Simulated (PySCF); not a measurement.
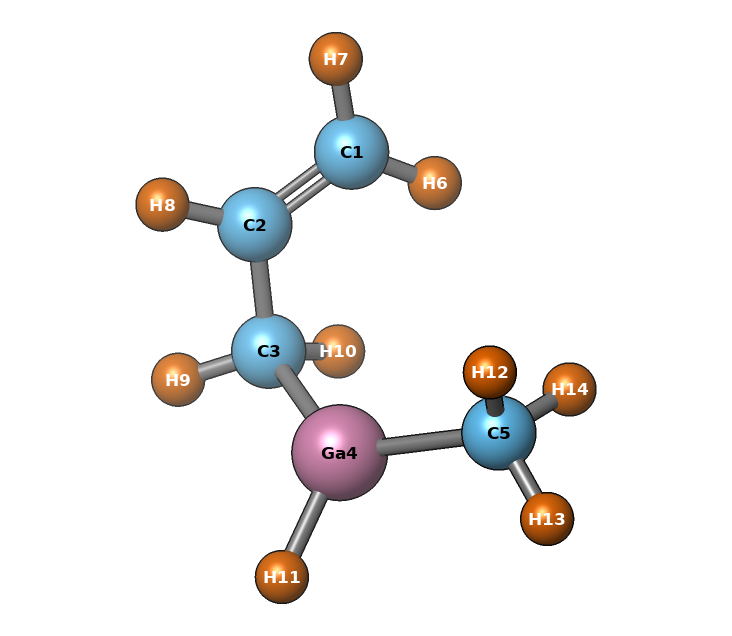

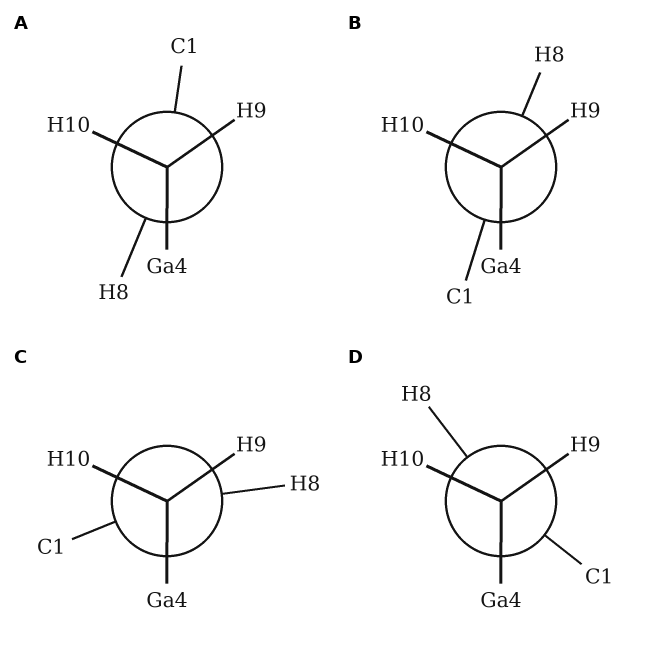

Atoms fade into the background with distance from the viewer. Bonds that would overlap in a projection are set slightly apart. Geometry: a frame of a GFN2-xTB molecular-dynamics simulation, not a minimum.

Which Newman projection shows the view along C3–C2, with C3 in front?

C. The torsion angle Ga4–C3–C2–C1 is 68°, synclinal (gauche).

Cost: the PBE0/pcSseg-1 NMR shielding run behind this (14 atoms in its input) took 39 s (wall time) on one thread (processor not recorded).
